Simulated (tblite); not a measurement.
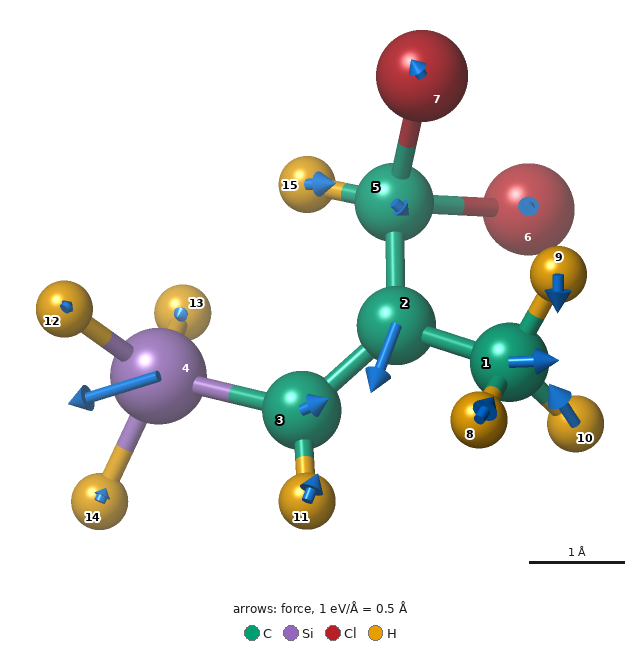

Starting geometry of C$_{4}$H$_{8}$Cl$_{2}$Si with the computed forces as blue arrows. A ball-and-stick model, seen at a tilt.

Level of theory: GFN2-xTB geometry optimisation, gas phase in tblite 0.8.0. 

### Is this structure relaxed? If not, where do the atoms go?

It isn't relaxed: the largest force vector, on Si4, is 2.21 eV/Å. The final displacements have little in common with the starting forces (cosine between the two patterns 0.23). H10 moves most after the best rigid fit: 0.65 Å. Largest moves by element: H 0.65 Å, Cl 0.17 Å, Si 0.13 Å, C 0.09 Å. Among the contacts that change: C3–Si4 1.819 → 1.885 Å, C1–H10 1.131 → 1.089 Å, Si4–H14 1.487 → 1.462 Å, C1–H8 1.111 → 1.086 Å. Among the angles between lasting bonds that change: C2–C3–Si4 120.4° → 128.0°, C1–C2–C3 116.4° → 123.8°, C2–C5–Cl6 104.5° → 111.2°. Among other motions, groups turn about C1–C2 by about 35°, C3–Si4 by about 25°. The energy falls by 8.55 kcal/mol in 112 geometry steps.

The GFN2-xTB geometry optimisation behind this (15 atoms in its input) took 1.5 s (wall time) on one thread of Arm Neoverse N1, with a peak memory of 0.18 GiB. The host was shared with other jobs.
